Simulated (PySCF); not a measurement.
# C5H6F2: core binding energies at several levels of theory, part 4 of 4

PySCF 2.14.0. Atoms count from 0. The steps go on from the part before.

## 9. Core holes by ΔSCF: SCAN, X2C

The job: settings as JSON, then the geometry in Å.

```
{"job": {"kind": "xps", "basis": "def2-TZVP"}, "charge": 0, "multiplicity": 1}
C     -1.306308     0.952162    -0.781747
C     -0.573897     0.398401     0.417870
F     -1.507184    -0.036869     1.343306
C      0.332734    -0.760205     0.078998
C      1.531191    -1.118487     0.981919
C      1.768182    -0.586566    -0.168291
F      2.634195    -0.173365    -1.051577
H     -0.594857     1.362657    -1.513543
H     -1.891382     0.159100    -1.272266
H     -1.996941     1.751031    -0.475670
H      0.026287     1.189461     0.904765
H     -0.211730    -1.584275    -0.417703
H      1.804715    -1.560854     1.933488
```

Level: delta-SCF UKS SCAN, def2-TZVP on the ionised atom, pcseg-1 elsewhere, spin-free X2C.

Log:

```text
ground state, core basis on atom 0 (C), 145 functions
  cycle   1  E = -393.67905010  |g| = 6.14e-01
  cycle   2  E = -393.59208612  |g| = 9.10e-01
  cycle   3  E = -393.74671461  |g| = 1.85e-01
  cycle   4  E = -393.75418168  |g| = 6.22e-02
  cycle   5  E = -393.75493952  |g| = 2.79e-02
  cycle   6  E = -393.75511332  |g| = 5.49e-03
  cycle   7  E = -393.75511726  |g| = 2.34e-03
  cycle   8  E = -393.75511940  |g| = 5.60e-04
  cycle   9  E = -393.75512000  |g| = 2.26e-04
  E(ground) = -393.75861390 Eh
hole in C 1s of atom 0
  cycle   1  E = -382.51168886  |g| = 1.47e+00
  cycle   2  E = -381.90930088  |g| = 1.64e+00
  cycle   3  E = -382.97272038  |g| = 4.26e-01
  cycle   4  E = -383.01757272  |g| = 2.84e-01
  cycle   5  E = -383.04804319  |g| = 6.73e-02
  cycle   6  E = -383.04955915  |g| = 3.66e-02
  cycle   7  E = -383.05014466  |g| = 1.05e-02
  cycle   8  E = -383.05019989  |g| = 2.64e-03
  cycle   9  E = -383.05020496  |g| = 1.74e-03
  cycle  10  E = -383.05020565  |g| = 7.31e-04
  cycle  11  E = -383.05020672  |g| = 3.73e-04
  E(ion) = -383.05263540 Eh   <S^2> = 0.7658   hole on atom = 1.000   binding energy = 291.325 eV
ground state, core basis on atom 1 (C), 145 functions
  cycle   1  E = -393.75989207  |g| = 2.55e-02
  cycle   2  E = -393.75978948  |g| = 3.36e-02
  cycle   3  E = -393.76002336  |g| = 6.46e-03
  cycle   4  E = -393.76003120  |g| = 2.75e-03
  cycle   5  E = -393.76003272  |g| = 9.56e-04
  cycle   6  E = -393.76003234  |g| = 4.11e-04
  E(ground) = -393.76317319 Eh
hole in C 1s of atom 1
  cycle   1  E = -382.44102677  |g| = 1.47e+00
  cycle   2  E = -379.43865257  |g| = 2.55e+00
  cycle   3  E = -382.57404179  |g| = 9.59e-01
  cycle   4  E = -382.89903553  |g| = 4.80e-01
  cycle   5  E = -382.97207345  |g| = 1.70e-01
  cycle   6  E = -382.97971992  |g| = 8.10e-02
  cycle   7  E = -382.98264392  |g| = 3.18e-02
  cycle   8  E = -382.98312286  |g| = 8.71e-03
  cycle   9  E = -382.98315849  |g| = 4.66e-03
  cycle  10  E = -382.98317111  |g| = 1.85e-03
  cycle  11  E = -382.98317334  |g| = 1.33e-03
  cycle  12  E = -382.98317509  |g| = 3.74e-04
  E(ion) = -382.98676812 Eh   <S^2> = 0.7715   hole on atom = 1.000   binding energy = 293.241 eV
ground state, core basis on atom 2 (F), 145 functions
  cycle   1  E = -393.79486154  |g| = 5.37e-02
  cycle   2  E = -393.79433341  |g| = 7.56e-02
  cycle   3  E = -393.79513774  |g| = 1.23e-02
  cycle   4  E = -393.79515471  |g| = 5.03e-03
  cycle   5  E = -393.79516037  |g| = 1.44e-03
  cycle   6  E = -393.79515991  |g| = 2.57e-04
  E(ground) = -393.79996677 Eh
hole in F 1s of atom 2
  cycle   1  E = -367.46319374  |g| = 2.46e+00
  cycle   2  E = -366.86905652  |g| = 2.12e+00
  cycle   3  E = -368.06340804  |g| = 7.28e-01
  cycle   4  E = -368.28227465  |g| = 3.25e-01
  cycle   5  E = -368.32476189  |g| = 1.15e-01
  cycle   6  E = -368.32839753  |g| = 7.46e-02
  cycle   7  E = -368.33105178  |g| = 1.34e-02
  cycle   8  E = -368.33113529  |g| = 3.58e-03
  cycle   9  E = -368.33114095  |g| = 1.40e-03
  cycle  10  E = -368.33114270  |g| = 6.94e-04
  cycle  11  E = -368.33114190  |g| = 3.06e-04
  E(ion) = -368.34247609 Eh   <S^2> = 0.7564   hole on atom = 1.000   binding energy = 692.734 eV
ground state, core basis on atom 3 (C), 145 functions
  cycle   1  E = -393.75779594  |g| = 5.57e-02
  cycle   2  E = -393.75685219  |g| = 9.43e-02
  cycle   3  E = -393.75826461  |g| = 5.89e-03
  cycle   4  E = -393.75826957  |g| = 4.07e-03
  cycle   5  E = -393.75827455  |g| = 1.09e-03
  cycle   6  E = -393.75827402  |g| = 4.72e-04
  E(ground) = -393.76176657 Eh
hole in C 1s of atom 3
  cycle   1  E = -382.47503013  |g| = 1.48e+00
  cycle   2  E = -381.46453186  |g| = 1.95e+00
  cycle   3  E = -382.91456480  |g| = 5.34e-01
  cycle   4  E = -382.99928262  |g| = 2.98e-01
  cycle   5  E = -383.02612429  |g| = 7.39e-02
  cycle   6  E = -383.02806277  |g| = 2.58e-02
  cycle   7  E = -383.02836224  |g| = 1.22e-02
  cycle   8  E = -383.02843428  |g| = 5.61e-03
  cycle   9  E = -383.02846202  |g| = 2.53e-03
  cycle  10  E = -383.02847014  |g| = 1.23e-03
  cycle  11  E = -383.02847036  |g| = 6.04e-04
  cycle  12  E = -383.02846987  |g| = 2.77e-04
  E(ion) = -383.03151956 Eh   <S^2> = 0.7745   hole on atom = 1.000   binding energy = 291.985 eV
ground state, core basis on atom 4 (C), 145 functions
  cycle   1  E = -393.75801175  |g| = 2.00e-02
  cycle   2  E = -393.75775915  |g| = 3.73e-02
  cycle   3  E = -393.75809425  |g| = 6.66e-03
  cycle   4  E = -393.75810364  |g| = 3.45e-03
  cycle   5  E = -393.75810390  |g| = 6.94e-04
  cycle   6  E = -393.75810509  |g| = 1.85e-04
  E(ground) = -393.76235264 Eh
hole in C 1s of atom 4
  cycle   1  E = -382.48596488  |g| = 1.47e+00
  cycle   2  E = -381.39162650  |g| = 1.92e+00
  cycle   3  E = -382.84593817  |g| = 6.77e-01
  cycle   4  E = -383.01027631  |g| = 3.14e-01
  cycle   5  E = -383.03854698  |g| = 1.27e-01
  cycle   6  E = -383.04464688  |g| = 3.57e-02
  cycle   7  E = -383.04526714  |g| = 9.57e-03
  cycle   8  E = -383.04533517  |g| = 7.18e-03
  cycle   9  E = -383.04538542  |g| = 2.81e-03
  cycle  10  E = -383.04539917  |g| = 2.33e-03
  cycle  11  E = -383.04540378  |g| = 1.06e-03
  cycle  12  E = -383.04540431  |g| = 3.75e-04
  E(ion) = -383.04902640 Eh   <S^2> = 0.7946   hole on atom = 1.000   binding energy = 291.524 eV
ground state, core basis on atom 5 (C), 145 functions
  cycle   1  E = -393.76173239  |g| = 3.06e-02
  cycle   2  E = -393.76075741  |g| = 6.98e-02
  cycle   3  E = -393.76194115  |g| = 4.79e-03
  cycle   4  E = -393.76194469  |g| = 2.52e-03
  cycle   5  E = -393.76194811  |g| = 6.50e-04
  cycle   6  E = -393.76194674  |g| = 1.88e-04
  E(ground) = -393.76582369 Eh
hole in C 1s of atom 5
  cycle   1  E = -382.40940437  |g| = 1.48e+00
  cycle   2  E = -376.41823427  |g| = 3.46e+00
  cycle   3  E = -382.44250412  |g| = 1.17e+00
  cycle   4  E = -382.89040723  |g| = 4.48e-01
  cycle   5  E = -382.93539872  |g| = 2.66e-01
  cycle   6  E = -382.95513648  |g| = 1.16e-01
  cycle   7  E = -382.96113367  |g| = 2.87e-02
  cycle   8  E = -382.96168750  |g| = 1.03e-02
  cycle   9  E = -382.96189762  |g| = 8.90e-03
  cycle  10  E = -382.96203058  |g| = 6.63e-03
  cycle  11  E = -382.96216335  |g| = 3.96e-03
  cycle  12  E = -382.96217768  |g| = 1.38e-03
  cycle  13  E = -382.96217861  |g| = 9.52e-04
  cycle  14  E = -382.96217992  |g| = 1.86e-04
  E(ion) = -382.96572825 Eh   <S^2> = 0.8492   hole on atom = 1.000   binding energy = 293.886 eV
ground state, core basis on atom 6 (F), 145 functions
  cycle   1  E = -393.79513508  |g| = 6.29e-02
  cycle   2  E = -393.79284355  |g| = 1.21e-01
  cycle   3  E = -393.79559656  |g| = 1.75e-02
  cycle   4  E = -393.79566140  |g| = 8.82e-03
  cycle   5  E = -393.79567704  |g| = 9.16e-04
  cycle   6  E = -393.79567723  |g| = 3.35e-04
  E(ground) = -393.80043006 Eh
hole in F 1s of atom 6
  cycle   1  E = -367.38740668  |g| = 2.46e+00
  cycle   2  E = -365.91448575  |g| = 2.47e+00
  cycle   3  E = -367.34085222  |g| = 1.29e+00
  cycle   4  E = -368.15926820  |g| = 4.65e-01
  cycle   5  E = -368.23873730  |g| = 2.09e-01
  cycle   6  E = -368.25808716  |g| = 7.97e-02
  cycle   7  E = -368.26071666  |g| = 2.02e-02
  cycle   8  E = -368.26085012  |g| = 7.83e-03
  cycle   9  E = -368.26089177  |g| = 2.64e-03
  cycle  10  E = -368.26090567  |g| = 2.21e-03
  cycle  11  E = -368.26091888  |g| = 1.99e-03
  cycle  12  E = -368.26094508  |g| = 1.85e-03
  cycle  13  E = -368.26098914  |g| = 1.47e-03
  cycle  14  E = -368.26101791  |g| = 8.05e-04
  cycle  15  E = -368.26101924  |g| = 4.65e-04
  E(ion) = -368.27193002 Eh   <S^2> = 0.7706   hole on atom = 1.000   binding energy = 694.666 eV
```

Run time: 60 s. Hardware: 1 thread of Arm Neoverse V1, shared host; peak memory 0.47 GiB.

Binding energies by hole, beside the orbital energy of the ground state; the difference holds orbital relaxation and, for a density functional, its self-interaction error:

```tsv
hole	stands for	environment	ΔSCF (eV)	−ε (eV)	⟨S²⟩
C1s on C0	C0	methyl carbon	291.32	273.6	0.766
C1s on C1	C1	sp3 CH bonded to F	293.24	275.6	0.772
F1s on F2	F2	fluorine on an sp3 carbon	692.73	666.2	0.756
C1s on C3	C3	three-membered-ring carbon	291.98	274.7	0.775
C1s on C4	C4	alkene CH	291.52	274.3	0.795
C1s on C5	C5	fully substituted alkene carbon bonded to F	293.89	276.5	0.849
F1s on F6	F6	vinylic fluorine	694.67	668.3	0.771
```

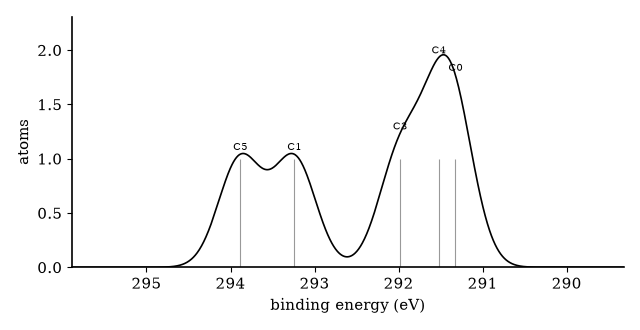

The C1s photoelectron lines, weighted by the number of atoms. Lines are broadened to a width of 0.60 eV (Gaussian).

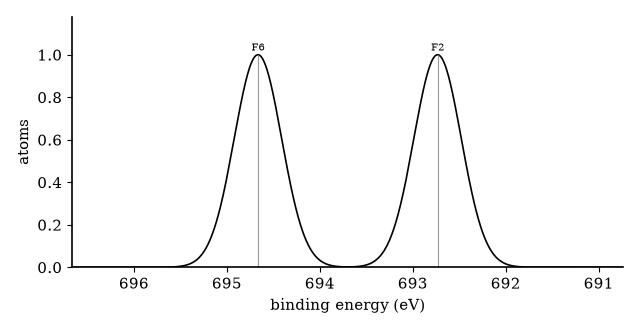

The F1s photoelectron lines, weighted by the number of atoms. Lines are broadened to a width of 0.60 eV (Gaussian).

## 10. X-ray photoelectron lines: SCAN, non-relativistic

Same as in step 9 but for these lines:

```diff
@@ -1,2 +1,2 @@
-{"job": {"kind": "xps", "basis": "def2-TZVP"}, "charge": 0, "multiplicity": 1}
+{"job": {"kind": "xps", "x2c": false}, "charge": 0, "multiplicity": 1}
 C     -1.306308     0.952162    -0.781747
```

Level: delta-SCF UKS SCAN, pcX-2 on the ionised atom, pcseg-1 elsewhere, non-relativistic.

Log:

```text
ground state, core basis on atom 0 (C), 159 functions
  cycle   1  E = -393.44185599  |g| = 6.10e-01
  cycle   2  E = -393.35693013  |g| = 8.98e-01
  cycle   3  E = -393.50793276  |g| = 1.86e-01
  cycle   4  E = -393.51539725  |g| = 6.63e-02
  cycle   5  E = -393.51626986  |g| = 2.87e-02
  cycle   6  E = -393.51644941  |g| = 5.75e-03
  cycle   7  E = -393.51645634  |g| = 2.39e-03
  cycle   8  E = -393.51645664  |g| = 5.86e-04
  cycle   9  E = -393.51645725  |g| = 2.30e-04
  E(ground) = -393.51958683 Eh
hole in C 1s of atom 0
  cycle   1  E = -382.27518684  |g| = 1.50e+00
  cycle   2  E = -381.62035333  |g| = 1.80e+00
  cycle   3  E = -382.77070927  |g| = 3.82e-01
  cycle   4  E = -382.79682980  |g| = 2.85e-01
  cycle   5  E = -382.82706116  |g| = 7.40e-02
  cycle   6  E = -382.82877282  |g| = 3.87e-02
  cycle   7  E = -382.82940723  |g| = 1.21e-02
  cycle   8  E = -382.82947185  |g| = 4.46e-03
  cycle   9  E = -382.82948287  |g| = 1.59e-03
  cycle  10  E = -382.82948385  |g| = 9.51e-04
  cycle  11  E = -382.82948558  |g| = 4.10e-04
  E(ion) = -382.83188191 Eh   <S^2> = 0.7672   hole on atom = 1.000   binding energy = 290.827 eV
ground state, core basis on atom 1 (C), 159 functions
  cycle   1  E = -393.52154675  |g| = 4.32e-02
  cycle   2  E = -393.52149385  |g| = 2.68e-02
  cycle   3  E = -393.52158703  |g| = 1.84e-02
  cycle   4  E = -393.52164966  |g| = 5.54e-03
  cycle   5  E = -393.52165494  |g| = 1.11e-03
  cycle   6  E = -393.52165815  |g| = 5.56e-04
  cycle   7  E = -393.52165670  |g| = 4.00e-05
  E(ground) = -393.52449202 Eh
hole in C 1s of atom 1
  cycle   1  E = -382.20340713  |g| = 1.51e+00
  cycle   2  E = -379.11062115  |g| = 2.73e+00
  cycle   3  E = -382.41341749  |g| = 8.92e-01
  cycle   4  E = -382.68317642  |g| = 4.75e-01
  cycle   5  E = -382.75078415  |g| = 1.63e-01
  cycle   6  E = -382.75789339  |g| = 7.85e-02
  cycle   7  E = -382.76062634  |g| = 3.08e-02
  cycle   8  E = -382.76105845  |g| = 9.43e-03
  cycle   9  E = -382.76109713  |g| = 4.59e-03
  cycle  10  E = -382.76110827  |g| = 1.76e-03
  cycle  11  E = -382.76110966  |g| = 1.22e-03
  cycle  12  E = -382.76111043  |g| = 4.30e-04
  E(ion) = -382.76478285 Eh   <S^2> = 0.7725   hole on atom = 1.000   binding energy = 292.787 eV
ground state, core basis on atom 2 (F), 159 functions
  cycle   1  E = -393.55758097  |g| = 6.08e-02
  cycle   2  E = -393.55735805  |g| = 4.88e-02
  cycle   3  E = -393.55757926  |g| = 3.13e-02
  cycle   4  E = -393.55770652  |g| = 5.75e-03
  cycle   5  E = -393.55771543  |g| = 1.64e-03
  cycle   6  E = -393.55771546  |g| = 4.11e-04
  E(ground) = -393.56279843 Eh
hole in F 1s of atom 2
  cycle   1  E = -367.25071471  |g| = 2.58e+00
  cycle   2  E = -366.62093557  |g| = 2.38e+00
  cycle   3  E = -367.91009338  |g| = 6.84e-01
  cycle   4  E = -368.08029853  |g| = 3.65e-01
  cycle   5  E = -368.13860183  |g| = 1.02e-01
  cycle   6  E = -368.14093541  |g| = 7.47e-02
  cycle   7  E = -368.14362511  |g| = 1.41e-02
  cycle   8  E = -368.14371488  |g| = 3.98e-03
  cycle   9  E = -368.14372027  |g| = 1.40e-03
  cycle  10  E = -368.14372296  |g| = 7.47e-04
  cycle  11  E = -368.14372247  |g| = 3.14e-04
  E(ion) = -368.15514540 Eh   <S^2> = 0.7570   hole on atom = 1.000   binding energy = 691.377 eV
ground state, core basis on atom 3 (C), 159 functions
  cycle   1  E = -393.51849686  |g| = 6.76e-02
  cycle   2  E = -393.51756028  |g| = 9.45e-02
  cycle   3  E = -393.51894649  |g| = 1.39e-02
  cycle   4  E = -393.51896708  |g| = 6.97e-03
  cycle   5  E = -393.51897967  |g| = 1.72e-03
  cycle   6  E = -393.51898007  |g| = 5.52e-04
  cycle   7  E = -393.51898042  |g| = 7.51e-05
  E(ground) = -393.52212190 Eh
hole in C 1s of atom 3
  cycle   1  E = -382.23725442  |g| = 1.51e+00
  cycle   2  E = -381.16884511  |g| = 2.12e+00
  cycle   3  E = -382.71977549  |g| = 4.79e-01
  cycle   4  E = -382.77467048  |g| = 3.15e-01
  cycle   5  E = -382.80445808  |g| = 7.95e-02
  cycle   6  E = -382.80654567  |g| = 2.62e-02
  cycle   7  E = -382.80680430  |g| = 1.55e-02
  cycle   8  E = -382.80691145  |g| = 7.36e-03
  cycle   9  E = -382.80694410  |g| = 2.36e-03
  cycle  10  E = -382.80695122  |g| = 1.67e-03
  cycle  11  E = -382.80695336  |g| = 6.68e-04
  cycle  12  E = -382.80695373  |g| = 2.66e-04
  E(ion) = -382.80994851 Eh   <S^2> = 0.7762   hole on atom = 1.000   binding energy = 291.493 eV
ground state, core basis on atom 4 (C), 159 functions
  cycle   1  E = -393.51951735  |g| = 4.10e-02
  cycle   2  E = -393.51931854  |g| = 3.33e-02
  cycle   3  E = -393.51935588  |g| = 3.04e-02
  cycle   4  E = -393.51958303  |g| = 6.63e-03
  cycle   5  E = -393.51959324  |g| = 7.92e-04
  cycle   6  E = -393.51959241  |g| = 2.45e-04
  E(ground) = -393.52338498 Eh
hole in C 1s of atom 4
  cycle   1  E = -382.24974727  |g| = 1.51e+00
  cycle   2  E = -381.09548270  |g| = 2.10e+00
  cycle   3  E = -382.67987880  |g| = 5.96e-01
  cycle   4  E = -382.77835049  |g| = 3.71e-01
  cycle   5  E = -382.81982749  |g| = 1.26e-01
  cycle   6  E = -382.82568428  |g| = 3.33e-02
  cycle   7  E = -382.82622702  |g| = 1.01e-02
  cycle   8  E = -382.82629659  |g| = 7.88e-03
  cycle   9  E = -382.82633817  |g| = 3.00e-03
  cycle  10  E = -382.82635395  |g| = 2.18e-03
  cycle  11  E = -382.82635790  |g| = 9.59e-04
  cycle  12  E = -382.82635825  |g| = 3.63e-04
  E(ion) = -382.82990829 Eh   <S^2> = 0.7971   hole on atom = 1.000   binding energy = 290.984 eV
ground state, core basis on atom 5 (C), 159 functions
  cycle   1  E = -393.52351061  |g| = 4.35e-02
  cycle   2  E = -393.52305891  |g| = 4.81e-02
  cycle   3  E = -393.52339931  |g| = 3.02e-02
  cycle   4  E = -393.52362376  |g| = 3.08e-03
  cycle   5  E = -393.52362550  |g| = 1.03e-03
  cycle   6  E = -393.52362379  |g| = 2.26e-04
  E(ground) = -393.52716232 Eh
hole in C 1s of atom 5
  cycle   1  E = -382.17206270  |g| = 1.51e+00
  cycle   2  E = -376.13991882  |g| = 3.61e+00
  cycle   3  E = -382.23615082  |g| = 1.16e+00
  cycle   4  E = -382.67081511  |g| = 4.55e-01
  cycle   5  E = -382.71521303  |g| = 2.60e-01
  cycle   6  E = -382.73489113  |g| = 1.13e-01
  cycle   7  E = -382.74038064  |g| = 2.97e-02
  cycle   8  E = -382.74093230  |g| = 9.88e-03
  cycle   9  E = -382.74111731  |g| = 8.14e-03
  cycle  10  E = -382.74125040  |g| = 6.40e-03
  cycle  11  E = -382.74136576  |g| = 4.17e-03
  cycle  12  E = -382.74138613  |g| = 1.51e-03
  cycle  13  E = -382.74138733  |g| = 1.03e-03
  cycle  14  E = -382.74138796  |g| = 2.35e-04
  E(ion) = -382.74501522 Eh   <S^2> = 0.8518   hole on atom = 1.000   binding energy = 293.397 eV
ground state, core basis on atom 6 (F), 159 functions
  cycle   1  E = -393.55813624  |g| = 6.87e-02
  cycle   2  E = -393.55663964  |g| = 9.78e-02
  cycle   3  E = -393.55826574  |g| = 3.12e-02
  cycle   4  E = -393.55844727  |g| = 1.29e-02
  cycle   5  E = -393.55848593  |g| = 7.39e-04
  cycle   6  E = -393.55848648  |g| = 3.66e-04
  E(ground) = -393.56353370 Eh
hole in F 1s of atom 6
  cycle   1  E = -367.17570801  |g| = 2.58e+00
  cycle   2  E = -365.67233000  |g| = 2.71e+00
  cycle   3  E = -367.21832551  |g| = 1.25e+00
  cycle   4  E = -367.93518502  |g| = 5.37e-01
  cycle   5  E = -368.05149999  |g| = 2.08e-01
  cycle   6  E = -368.07027755  |g| = 8.25e-02
  cycle   7  E = -368.07306353  |g| = 2.19e-02
  cycle   8  E = -368.07322912  |g| = 7.90e-03
  cycle   9  E = -368.07327024  |g| = 2.78e-03
  cycle  10  E = -368.07328331  |g| = 2.28e-03
  cycle  11  E = -368.07329874  |g| = 2.05e-03
  cycle  12  E = -368.07332534  |g| = 1.90e-03
  cycle  13  E = -368.07337291  |g| = 1.49e-03
  cycle  14  E = -368.07340151  |g| = 8.41e-04
  cycle  15  E = -368.07340379  |g| = 5.54e-04
  cycle  16  E = -368.07340605  |g| = 4.34e-04
  E(ion) = -368.08436930 Eh   <S^2> = 0.7744   hole on atom = 1.000   binding energy = 693.323 eV
```

Wall time 63 s (1 thread of Arm Neoverse V1, shared host); peak memory 0.59 GiB.

Binding energies by hole, beside the orbital energy of the ground state; the difference holds orbital relaxation and, for a density functional, its self-interaction error:

```tsv
hole	stands for	environment	ΔSCF (eV)	−ε (eV)	⟨S²⟩
C1s on C0	C0	methyl carbon	290.83	273.6	0.767
C1s on C1	C1	sp3 CH bonded to F	292.79	275.7	0.772
F1s on F2	F2	fluorine on an sp3 carbon	691.38	665.5	0.757
C1s on C3	C3	three-membered-ring carbon	291.49	274.7	0.776
C1s on C4	C4	alkene CH	290.98	274.3	0.797
C1s on C5	C5	fully substituted alkene carbon bonded to F	293.40 (doubtful)	276.6	0.852
F1s on F6	F6	vinylic fluorine	693.32	667.6	0.774
```

Doubtful: the ion did not converge, its hole moved, or its ⟨S²⟩ is well above 0.75.

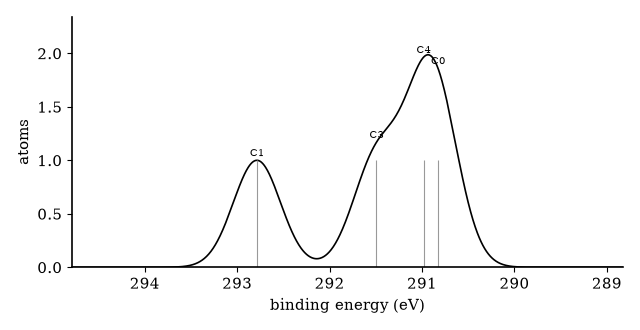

The C1s photoelectron lines, weighted by the number of atoms. Only 4 of the 5 C atoms are covered by sound results. Lines are broadened to a width of 0.60 eV (Gaussian).

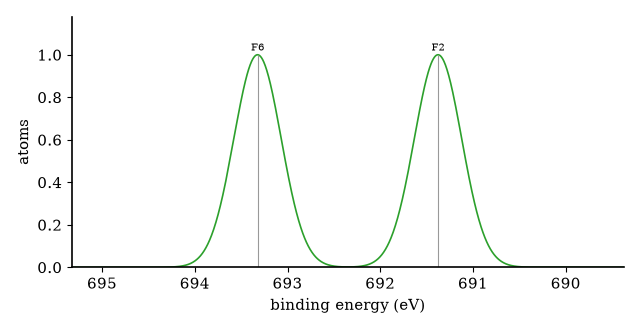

The F1s photoelectron lines, weighted by the number of atoms. Lines are broadened to a width of 0.60 eV (Gaussian).

## 11. What came out

What follows sums up all 4 parts.

| quantity | value |
| --- | --- |
| point group | C1 |
| rotational constants (main isotopes) | 5.01, 1.65, 1.31 GHz |
| C1s binding energies, SCAN/pcX-2 (standing for 4 of 5 atoms) | C1 292.89, C3 291.60, C4 291.09, C0 290.93 eV |
| F1s binding energies, SCAN/pcX-2 | F6 693.96, F2 692.02 eV |
| C1s binding energies, B3LYP/pcX-2 | C5 293.60, C1 292.98, C3 291.68, C4 291.25, C0 291.03 eV |
| F1s binding energies, B3LYP/pcX-2 | F6 693.64, F2 691.71 eV |
| C1s binding energies, PBE0/pcX-2 | C5 293.07, C1 292.45, C3 291.19, C4 290.73, C0 290.46 eV |
| F1s binding energies, PBE0/pcX-2 | F6 693.10, F2 691.12 eV |
| C1s binding energies, PBE/pcX-2 | C5 292.56, C1 291.93, C3 290.71, C4 290.27, C0 290.04 eV |
| F1s binding energies, PBE/pcX-2 | F6 692.81, F2 690.86 eV |
| C1s binding energies, HF/pcX-2 (standing for 3 of 5 atoms) | C1 293.00, C3 291.57, C0 290.88 eV |
| F1s binding energies, HF/pcX-2 | F6 693.16, F2 691.14 eV |
| C1s binding energies, SCAN/pcX-1 | C5 293.56, C1 292.87, C3 291.60, C4 291.14, C0 290.93 eV |
| F1s binding energies, SCAN/pcX-1 | F6 694.13, F2 692.12 eV |
| C1s binding energies, SCAN/def2-TZVP | C5 293.89, C1 293.24, C3 291.98, C4 291.52, C0 291.32 eV |
| F1s binding energies, SCAN/def2-TZVP | F6 694.67, F2 692.73 eV |
| C1s binding energies, SCAN/pcX-2, non-relativistic (standing for 4 of 5 atoms) | C1 292.79, C3 291.49, C4 290.98, C0 290.83 eV |
| F1s binding energies, SCAN/pcX-2, non-relativistic | F6 693.32, F2 691.38 eV |

In words: Single values in the summary come from the first sound run of each kind (SCAN/pcX-2), which need not be the best level. The start of the PBE0/def2-SVP relaxation was shaken at random by about 0.01 Å, so part of the energy gained, and of the first lengths quoted, undoes that. Relaxing lowered the energy by 0.155 eV in 12 steps; the close pair that moved most is C3–C4, from 1.495 to 1.543 Å. At PBE0/pcX-2: The C1s levels kept as sound span 2.62 eV, from C0 (methyl carbon) up to C5 (fully substituted alkene carbon bonded to F). At PBE0/pcX-2: The F1s levels kept as sound span 1.97 eV, from F2 (fluorine on an sp3 carbon) up to F6 (vinylic fluorine). At PBE/pcX-2: The F1s levels kept as sound span 1.95 eV, from F2 (fluorine on an sp3 carbon) up to F6 (vinylic fluorine). At HF/pcX-2: C1 (sp3 CH bonded to F) binds its C1s electron 2.12 eV more tightly than C0 (methyl carbon). Only 3 of the 5 C atoms are covered by sound results. At SCAN/pcX-1: The F1s levels kept as sound span 2.01 eV, from F2 (fluorine on an sp3 carbon) up to F6 (vinylic fluorine). At SCAN/def2-TZVP: The F1s levels kept as sound span 1.93 eV, from F2 (fluorine on an sp3 carbon) up to F6 (vinylic fluorine). At SCAN/pcX-2, non-relativistic: C1 (sp3 CH bonded to F) binds its C1s electron 1.96 eV more tightly than C0 (methyl carbon). Only 4 of the 5 C atoms are covered by sound results. F6 (vinylic fluorine) binds its F1s electron 1.95 eV more tightly than F2 (fluorine on an sp3 carbon).
